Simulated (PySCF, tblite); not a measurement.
**C₅H₁₅BS: geometry, infrared bands and NMR shifts**

Aim: predict the infrared bands and NMR shifts of C₅H₁₅BS (`C[BH2-][S@@+](C)CCC`).

Programs: tblite 0.8.0 and PySCF 2.14.0, with density-fitted response routines of our own. Each step states its level of theory. These are calculated values for one molecule in the gas phase, unless marked as measured. Atoms are numbered from 0 throughout.

## (1) The starting structure

22 atoms, charge 0, multiplicity 1; geometry from: force field or distance geometry start.

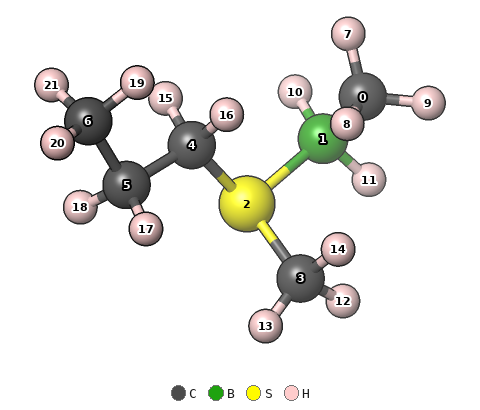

As it starts; carbon dark grey, boron green, sulfur yellow, hydrogen pink, atoms numbered.

## (2) Geometry optimisation with GFN2-xTB

Job settings and geometry (Å):

```
{"job": {"kind": "relax", "xc": "GFN2-xTB", "basis": "xTB"}, "charge": 0, "multiplicity": 1}
C     -2.033100    -1.361600     0.311200
B     -1.999100    -0.553200    -1.076900
S     -0.637600     0.719900    -0.849600
C     -1.297200     1.873800     0.327200
C      0.768900    -0.166700    -0.301100
C      1.990700     0.651700    -0.066700
C      3.051900    -0.355600     0.387400
H     -1.677300    -2.400100     0.166100
H     -1.454900    -0.867900     1.118100
H     -3.097700    -1.392800     0.705100
H     -1.763000    -1.292200    -1.980800
H     -3.001900     0.047400    -1.194700
H     -2.309300     2.168900    -0.066000
H     -0.688100     2.760100     0.491500
H     -1.521500     1.293100     1.255600
H      1.020600    -0.904200    -1.094300
H      0.587300    -0.763700     0.609800
H      1.892100     1.357900     0.769900
H      2.406800     1.134000    -0.962900
H      2.481900    -1.121600     0.961200
H      3.840900     0.082600     0.998900
H      3.429200    -0.890300    -0.509700
```

Command:

```
OMP_NUM_THREADS=1 python probes_run.py task.json out
```

One launch serves the whole session: the jobs run in the order shown.

Output:

```text
step      E/eV     max force
  0    -620.09772    3.462
  1    -620.46712    1.943
  2    -620.63767    0.653
  3    -620.70357    0.637
  4    -620.77161    0.634
  5    -620.81613    0.595
  6    -620.84842    0.444
  7    -620.87047    0.335
  8    -620.88861    0.357
  9    -620.90247    0.317
 10    -620.91172    0.238
 11    -620.91855    0.210
 12    -620.92552    0.226
 13    -620.93304    0.220
 14    -620.93995    0.183
 15    -620.94517    0.139
 16    -620.94918    0.132
 17    -620.95315    0.162
 18    -620.95750    0.155
 19    -620.96218    0.155
 20    -620.96744    0.170
 21    -620.97363    0.177
 22    -620.98089    0.239
 23    -620.98926    0.223
 24    -620.99850    0.212
 25    -621.00763    0.236
 26    -621.01592    0.221
 27    -621.02342    0.205
 28    -621.02997    0.171
 29    -621.03557    0.175
 30    -621.03977    0.140
 31    -621.04234    0.091
 32    -621.04411    0.091
 33    -621.04584    0.094
 34    -621.04763    0.107
 35    -621.04906    0.090
 36    -621.05030    0.084
 37    -621.05142    0.074
 38    -621.05298    0.102
 39    -621.05459    0.117
 40    -621.05656    0.129
 41    -621.05853    0.117
 42    -621.06081    0.108
 43    -621.06325    0.118
 44    -621.06540    0.127
 45    -621.06682    0.101
 46    -621.06778    0.065
 47    -621.06867    0.060
 48    -621.06959    0.075
 49    -621.07030    0.095
 50    -621.07110    0.091
 51    -621.07188    0.067
 52    -621.07323    0.101
 53    -621.07421    0.114
 54    -621.07537    0.082
 55    -621.07614    0.066
 56    -621.07692    0.085
 57    -621.07773    0.091
 58    -621.07858    0.089
 59    -621.07925    0.053
 60    -621.07969    0.044
 61    -621.08004    0.050
 62    -621.08037    0.065
 63    -621.08075    0.050
 64    -621.08111    0.040
 65    -621.08133    0.037
 66    -621.08151    0.041
 67    -621.08179    0.038
 68    -621.08207    0.034
 69    -621.08231    0.033
 70    -621.08248    0.030
 71    -621.08267    0.029
 72    -621.08293    0.035
 73    -621.08322    0.040
 74    -621.08342    0.038
 75    -621.08353    0.024
 76    -621.08361    0.021
 77    -621.08373    0.024
 78    -621.08389    0.030
 79    -621.08407    0.034
 80    -621.08423    0.026
 81    -621.08441    0.030
 82    -621.08461    0.032
 83    -621.08482    0.035
 84    -621.08501    0.032
 85    -621.08517    0.029
 86    -621.08534    0.031
 87    -621.08555    0.041
 88    -621.08578    0.045
 89    -621.08599    0.031
 90    -621.08616    0.028
 91    -621.08633    0.027
 92    -621.08642    0.024
 93    -621.08655    0.018
 94    -621.08664    0.017
 95    -621.08672    0.017
 96    -621.08678    0.017
 97    -621.08685    0.016
 98    -621.08693    0.016
 99    -621.08701    0.017
100    -621.08709    0.021
101    -621.08717    0.019
102    -621.08725    0.019
103    -621.08735    0.022
104    -621.08747    0.021
105    -621.08761    0.024
106    -621.08777    0.031
107    -621.08798    0.033
108    -621.08829    0.043
109    -621.08870    0.048
110    -621.08913    0.037
111    -621.08945    0.026
112    -621.08962    0.023
113    -621.08971    0.018
114    -621.08978    0.016
115    -621.08980    0.028
116    -621.08988    0.013
117    -621.08992    0.013
118    -621.08997    0.013
119    -621.09001    0.014
120    -621.09008    0.018
121    -621.09013    0.016
122    -621.09018    0.015
123    -621.09023    0.016
124    -621.09029    0.021
125    -621.09036    0.026
126    -621.09045    0.025
127    -621.09053    0.018
128    -621.09059    0.011
129    -621.09062    0.011
130    -621.09064    0.009
```

Along the way: (not every step is listed)

```csv
step,energy from step 0 (eV),largest force (eV/Å)
0,0.0000,3.4619
1,-0.3694,1.9430
2,-0.5399,0.6531
3,-0.6059,0.6365
4,-0.6739,0.6340
5,-0.7184,0.5946
6,-0.7507,0.4443
7,-0.7727,0.3351
8,-0.7909,0.3573
19,-0.8645,0.1547
30,-0.9420,0.1400
41,-0.9608,0.1171
52,-0.9755,0.1014
63,-0.9830,0.0500
74,-0.9857,0.0377
85,-0.9874,0.0290
96,-0.9891,0.0169
107,-0.9903,0.0328
118,-0.9923,0.0131
125,-0.9926,0.0257
126,-0.9927,0.0249
127,-0.9928,0.0175
128,-0.9929,0.0114
129,-0.9929,0.0112
130,-0.9929,0.0094
```

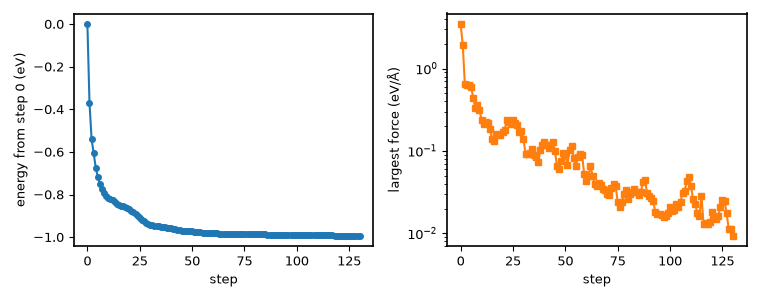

Energy and force, step by step.

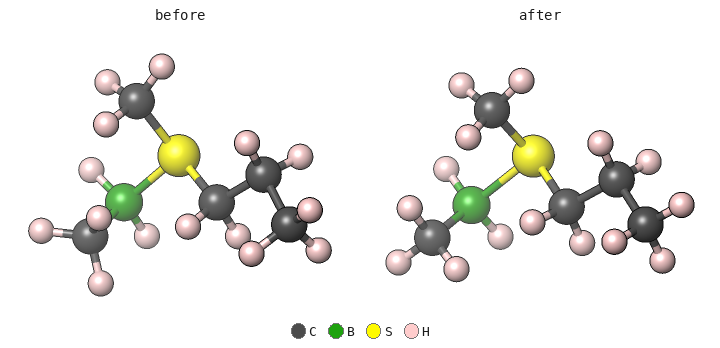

Before and after, at one scale.

Distances of close pairs at the start and the end, largest changes first:

```csv
bond,before (Å),after (Å),change (Å)
B1–S2,1.878,2.011,+0.133
S2–C4,1.751,1.830,+0.079
C0–H9,1.136,1.089,-0.047
S2–C3,1.775,1.821,+0.045
C3–H12,1.125,1.085,-0.040
C3–H14,1.118,1.085,-0.033
C4–C5,1.489,1.520,+0.031
C6–H19,1.114,1.088,-0.026
```

The next job starts from the end point, and lists it.

## (3) Harmonic vibrations with GFN2-xTB

Job settings and geometry (Å):

```
{"job": {"kind": "ir", "xc": "GFN2-xTB", "basis": "xTB"}, "charge": 0, "multiplicity": 1}
C     -2.300346    -1.369310     0.270601
B     -2.126165    -0.572850    -1.122644
S     -0.639696     0.773660    -0.980849
C     -1.101639     1.754414     0.481775
C      0.740007    -0.204340    -0.281917
C      2.013097     0.608638    -0.110266
C      3.155521    -0.276317     0.377160
H     -1.435946    -1.975238     0.545225
H     -2.540887    -0.729949     1.121138
H     -3.134348    -2.061225     0.165873
H     -1.744508    -1.241469    -2.028638
H     -3.039561     0.132559    -1.407873
H     -2.071947     2.191086     0.270707
H     -0.368550     2.539031     0.637696
H     -1.168664     1.108139     1.350256
H      0.895360    -1.014660    -0.993695
H      0.407342    -0.625997     0.665303
H      1.844994     1.412566     0.608680
H      2.280925     1.062797    -1.065627
H      2.913035    -0.721173     1.339902
H      4.065728     0.307075     0.488981
H      3.345837    -1.078050    -0.332639
```

Output:

```text
mode    cm-1     km/mol
  1      27.7      0.03
  2      50.3      1.88
  3      77.3      0.78
  4     108.8      2.67
  5     128.7      0.32
  6     181.8      1.72
  7     211.3      0.95
  8     227.6      0.18
  9     232.9      0.15
 10     269.7      0.45
 11     307.5      0.11
 12     348.9      3.07
 13     407.2     12.69
 14     667.0      3.28
 15     707.7      4.49
 16     743.9     12.30
 17     766.8     12.53
 18     820.4      6.27
 19     854.8      3.43
 20     863.0      2.87
 21     926.6     15.35
 22     936.1      1.32
 23     944.9     20.31
 24     950.1      2.64
 25    1044.9    212.95
 26    1051.3     44.74
 27    1052.4     75.95
 28    1083.9      0.32
 29    1120.1      2.20
 30    1214.6      2.60
 31    1226.3     53.31
 32    1227.9     12.72
 33    1263.0      0.41
 34    1307.4      0.21
 35    1331.7      0.27
 36    1405.4      3.96
 37    1415.9      1.78
 38    1433.8      4.33
 39    1443.3      3.09
 40    1447.6     10.01
 41    1491.6      0.49
 42    1500.1      4.91
 43    1502.2      2.96
 44    1530.9      2.79
 45    1545.9      0.62
 46    2472.7    186.39
 47    2483.1    167.44
 48    2980.8     36.26
 49    2981.6     76.60
 50    2987.2     60.74
 51    2993.5      4.84
 52    3000.9     20.80
 53    3005.9     11.63
 54    3026.4     40.29
 55    3034.6     42.12
 56    3039.6     31.84
 57    3044.3      5.16
 58    3046.7     28.09
 59    3053.9      5.24
 60    3067.3      1.69
```

Which atoms move in the most intense modes:

```csv
cm⁻¹,km/mol,atoms
1045,212.9,"H11 31 %, H10 19 %, B1 12 %, H16 10 %"
1051,44.7,"H11 21 %, H16 13 %, H15 12 %"
1052,76.0,H10 34 %
1226,53.3,"H10 37 %, H11 37 %, B1 10 %"
2473,186.4,"H11 46 %, H10 44 %, B1 10 %"
2483,167.4,"H10 49 %, H11 47 %"
2982,76.6,"H17 39 %, H8 21 %, H18 14 %, H7 11 %"
2987,60.7,"H7 57 %, H8 28 %"
```

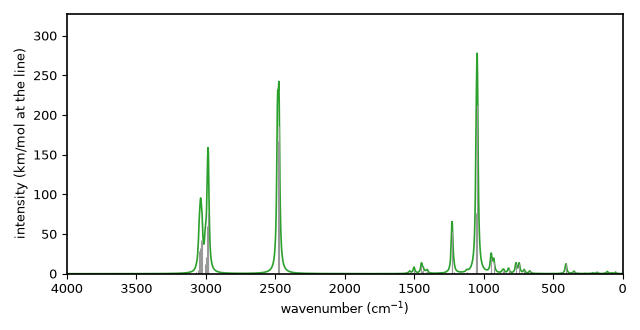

The infrared spectrum from these modes, unscaled. Lines are broadened to a width of 14 cm⁻¹ (Lorentzian).

## (4) Shielding tensors: PBE0/pcSseg-1

Same as in step 3 but for these lines:

```diff
@@ -1,2 +1,2 @@
-{"job": {"kind": "ir", "xc": "GFN2-xTB", "basis": "xTB"}, "charge": 0, "multiplicity": 1}
+{"job": {"kind": "nmr", "xc": "PBE0", "basis": "pcSseg-1"}, "charge": 0, "multiplicity": 1}
 C     -2.300346    -1.369310     0.270601
```

With the program's defaults for keys left out, this is: GIAO PBE0/pcSseg-1 NMR shielding, non-relativistic, gas phase.

Output:

```text
coarse grid: 17440 points
cycle   1  E = -621.9956777769  dE =  3.730e-01  |g| = 5.260e-01  |ddm| = 3.884e+00
cycle   2  E = -621.9771732783  dE =  1.850e-02  |g| = 5.976e-01  |ddm| = 1.172e+00
cycle   3  E = -622.0782242100  dE = -1.011e-01  |g| = 4.513e-02  |ddm| = 6.429e-01
cycle   4  E = -622.0787156698  dE = -4.915e-04  |g| = 1.658e-02  |ddm| = 7.894e-02
cycle   5  E = -622.0787916157  dE = -7.595e-05  |g| = 3.912e-03  |ddm| = 2.477e-02
cycle   6  E = -622.0787952859  dE = -3.670e-06  |g| = 8.789e-04  |ddm| = 4.326e-03
final grid: 159576 points
cycle   7  E = -622.1242767643  dE = -5.201e-05  |g| = 1.141e-02  |ddm| = 3.443e-02
cycle   8  E = -622.1242608845  dE =  1.588e-05  |g| = 1.397e-02  |ddm| = 2.055e-02
cycle   9  E = -622.1243101110  dE = -4.923e-05  |g| = 7.686e-04  |ddm| = 1.185e-02
cycle  10  E = -622.1243102775  dE = -1.666e-07  |g| = 2.046e-04  |ddm| = 1.207e-03
cycle  11  E = -622.1243102875  dE = -9.936e-09  |g| = 7.069e-05  |ddm| = 2.664e-04
cycle  12  E = -622.1243102887  dE = -1.237e-09  |g| = 1.676e-05  |ddm| = 8.574e-05
cycle  13  E = -622.1243102888  dE = -6.719e-11  |g| = 3.752e-06  |ddm| = 2.104e-05
converged SCF energy = -622.1243102888

GIAO shielding tensors (ppm)
atom      isotropic    diamagn.    paramagn.     s11        s22        s33       span
  0 C      191.816     250.809     -58.993    186.458    190.375    198.615     12.157
  1 B      117.487     187.689     -70.202     97.674    115.230    139.557     41.883
  2 S      483.115    1058.998    -575.883    377.362    445.249    626.733    249.371
  3 C      163.620     254.647     -91.028    140.802    161.359    188.698     47.897
  4 C      140.021     256.706    -116.685    119.915    133.535    166.612     46.696
  5 C      161.744     248.606     -86.863    146.272    165.967    172.992     26.720
  6 C      170.910     245.284     -74.374    159.839    164.404    188.486     28.646
  7 H       31.908      33.096      -1.188     26.699     31.898     37.128     10.430
  8 H       31.909      32.136      -0.227     27.074     31.677     36.977      9.903
  9 H       31.555      29.170       2.385     27.114     27.651     39.899     12.786
 10 H       29.294      30.695      -1.402     24.886     28.874     34.122      9.236
 11 H       29.404      30.989      -1.585     24.865     28.942     34.404      9.540
 12 H       29.776      30.596      -0.820     24.851     26.519     37.958     13.106
 13 H       29.473      31.811      -2.338     23.969     27.946     36.503     12.534
 14 H       29.681      33.438      -3.758     25.240     28.774     35.028      9.788
 15 H       29.477      34.804      -5.327     23.803     30.025     34.604     10.801
 16 H       29.385      36.246      -6.861     23.403     31.873     32.879      9.476
 17 H       30.309      32.743      -2.434     24.347     32.176     34.404     10.057
 18 H       30.202      31.508      -1.306     24.620     30.526     35.460     10.840
 19 H       30.806      29.430       1.375     26.247     29.336     36.835     10.588
 20 H       30.336      26.679       3.657     25.458     27.373     38.178     12.720
 21 H       30.725      28.765       1.961     26.326     28.894     36.956     10.630
```

Run time: 30 s. Hardware: 1 thread of Arm Neoverse V2, shared host; peak memory 0.93 GiB.

Shifts follow as δ = σ(reference) − σ, with reference shieldings (ppm) from runs at the same level and on the same kind of geometry: 1H TMS 31.72, 13C TMS 186.9, 11B BF3·OEt2 100.1, 33S CS2 504. The references are single molecules in the gas phase. Atoms listed in one row are averaged.

```csv
atoms,environment,σ (ppm),δ (ppm),δ scaled to CDCl3
C4,sp3 CH2 bonded to S,140.0,46.9,39.5
C5,sp3 CH2,161.7,25.2,22.7
C3,methyl carbon bonded to S,163.6,23.3,16.4
C6,methyl carbon,170.9,16.0,13.7
C0,methyl carbon bonded to B,191.8,-4.9,-6.7
H10,"hydrogen on a boron bonded to C, S",29.29,2.42,–
H16,hydrogen on an sp3 CH2 bonded to S,29.38,2.33,2.30
H11,"hydrogen on a boron bonded to C, S",29.40,2.31,–
H15,hydrogen on an sp3 CH2 bonded to S,29.48,2.24,2.22
"H12, H13, H14",hydrogen on a methyl carbon bonded to S,29.64,2.07,2.06
H18,hydrogen on an sp3 CH2,30.20,1.52,1.53
H17,hydrogen on an sp3 CH2,30.31,1.41,1.43
"H19, H20, H21",hydrogen on a methyl carbon,30.62,1.09,1.14
"H7, H8, H9",hydrogen on a methyl carbon bonded to B,31.79,-0.07,0.04
B1,"boron bonded to C, S, 2 H",117.5,-17.4,–
S2,"sulfur bonded to 2 C, B",483,21,–
```

The scaled column applies a straight-line fit of computed shieldings to shifts measured in CDCl3, with any fitted terms for Cl, Br or S neighbours (root-mean-square error 0.16 ppm for H, 1.9 ppm for C).

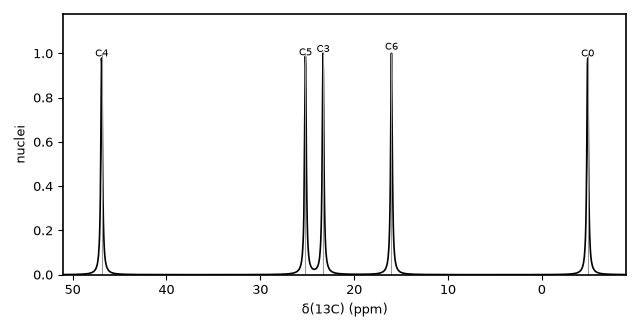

13C lines at the computed shifts, without couplings. Lines are broadened to a width of 0.21 ppm (Lorentzian).

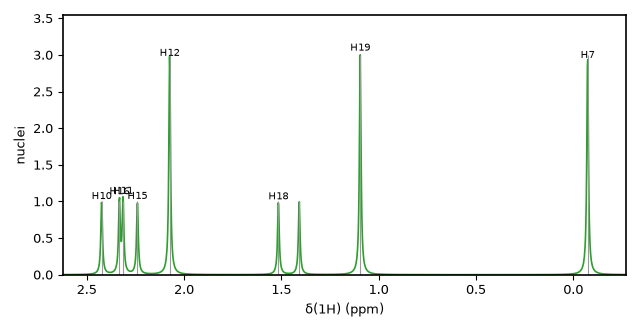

1H lines at the computed shifts, without couplings. Lines are broadened to a width of 0.01 ppm (Lorentzian).

The run also stored atomic charges by several schemes (e):

```csv
atoms,Mulliken,IAO,Hirshfeld,ESP fit
C0,-0.50,-0.55,-0.21,-0.39
B1,-0.05,-0.33,-0.06,0.15
S2,0.06,0.50,0.24,-0.02
C3,-0.36,-0.51,-0.10,-0.50
C4,-0.36,-0.33,-0.05,-0.12
C5,-0.25,-0.25,-0.07,0.16
C6,-0.27,-0.42,-0.11,-0.39
```

Mulliken charges:

C0 -0.50; B1 -0.05; S2 0.06; C3 -0.36; C4 -0.36; C5 -0.25; C6 -0.27; H7 0.09; H8 0.09; H9 0.12; H10 -0.01; H11 -0.02; H12 0.18; H13 0.16; H14 0.16; H15 0.18; H16 0.17; H17 0.13; H18 0.14; H19 0.11; H20 0.12; H21 0.12

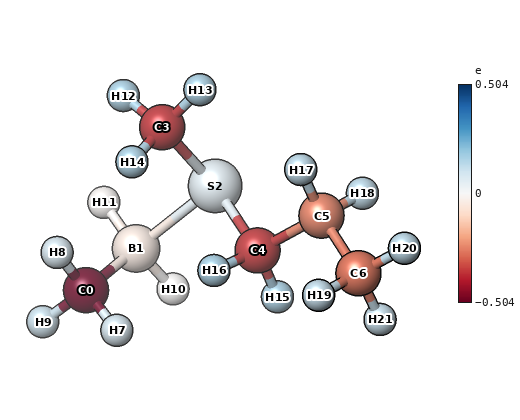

Mulliken charges, as colours on the atoms.

Mayer bond orders: C0–B1 0.97, B1–S2 0.59, S2–C3 0.96, S2–C4 0.97, C4–C5 1.00, C5–C6 1.06.

## (5) Outcome

| quantity | value |
| --- | --- |
| strongest single infrared mode (GFN2-xTB) | 1045 cm⁻¹, 213 km/mol |
| zero-point energy (GFN2-xTB) | 119.5 kcal/mol |
| 13C shifts against TMS (PBE0/pcSseg-1) | 46.9, 25.2, 23.3, 16.0, -4.9 ppm |
| 1H shifts against TMS (PBE0/pcSseg-1, means over atoms taken as alike) | 2.42, 2.33, 2.31, 2.24, 2.07, 1.52, 1.41, 1.09, -0.07 ppm |
| 11B shifts against BF3·OEt2 (PBE0/pcSseg-1) | -17.4 ppm |
| 33S shifts against CS2 (PBE0/pcSseg-1) | 21 ppm |

What this shows: Relaxing lowered the energy by 0.993 eV in 130 steps; the close pair that moved most is B1–S2, from 1.878 to 2.011 Å. All 60 modes are real, so the xTB geometry is a minimum. The strongest single mode, at 1045 cm⁻¹, is carried by H11, H10, B1, H16. GFN2-xTB is a fitted tight-binding method: band positions and strengths are rough. Its intensities can rank the bands wrongly. At PBE0/pcSseg-1: The widest tensor belongs to S2: span 249 ppm, with a paramagnetic part of -576 ppm.
